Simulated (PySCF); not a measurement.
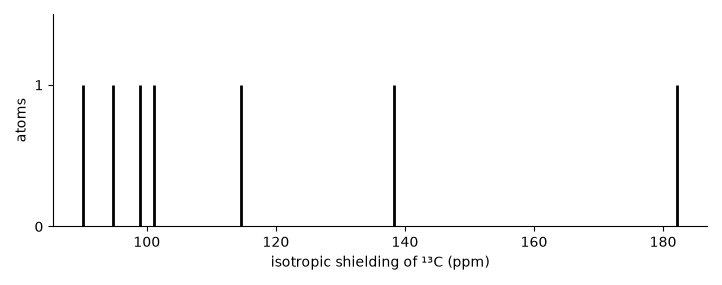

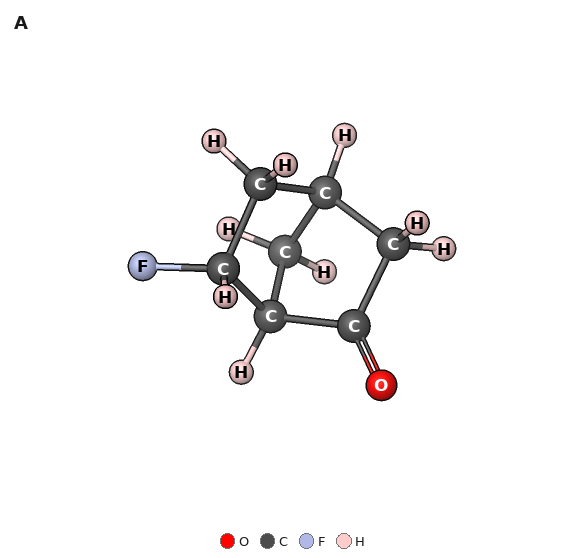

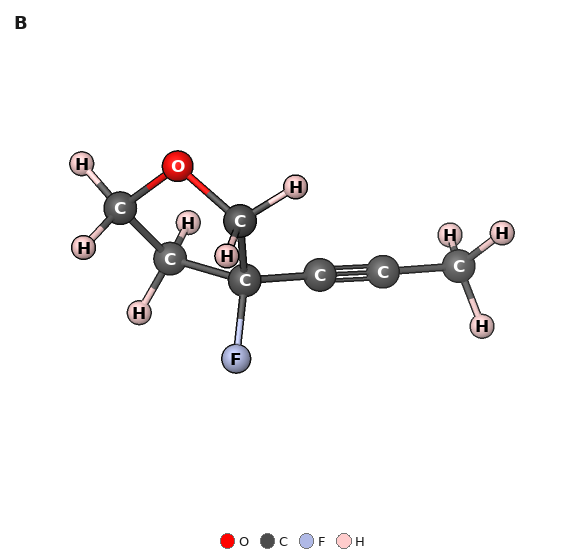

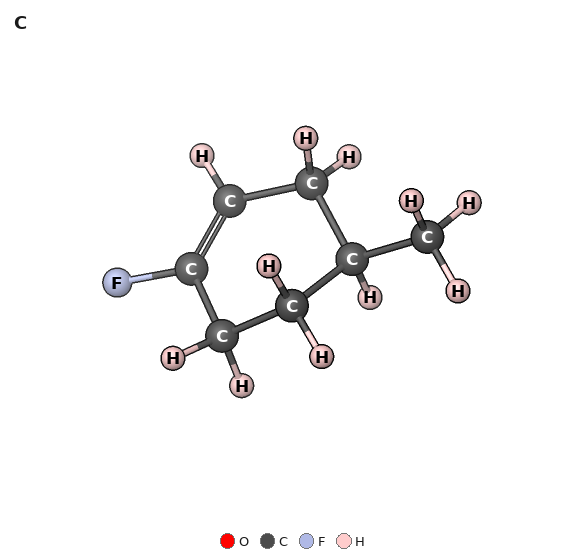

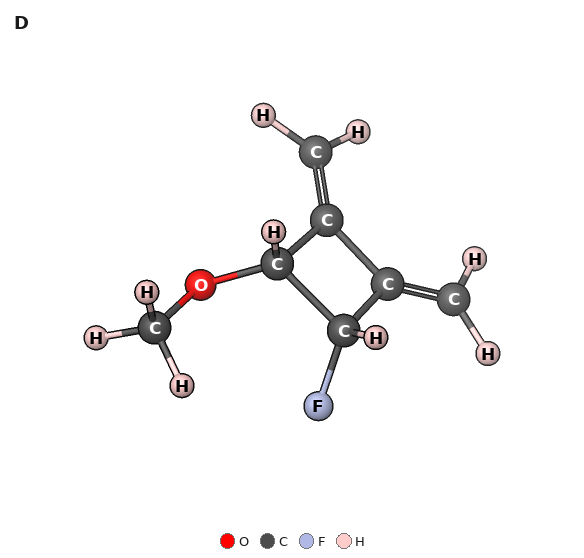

The sticks are computed shieldings of one of the molecules, for one fixed geometry (GFN2-xTB) with near-equal lines merged to their mean. Low shielding means a high chemical shift. Method: GIAO PBE0/pcSseg-1 NMR shielding, non-relativistic, gas phase (PySCF 2.14.0).

Match the spectrum to a structure.

B, `CC#C[C@]1(F)CCOC1`. Its 7 C atoms give lines at 90.1, 94.8, 98.9, 101.1, 114.7, 138.3, 182.2 ppm.

Time and hardware: 4 timed runs behind this (PBE0/pcSseg-1 NMR shielding; inputs of 18 to 19 atoms) took 26 to 33 s of wall time each, on one thread of Arm Neoverse V1 or Arm Neoverse V2. The hosts were shared with other jobs.
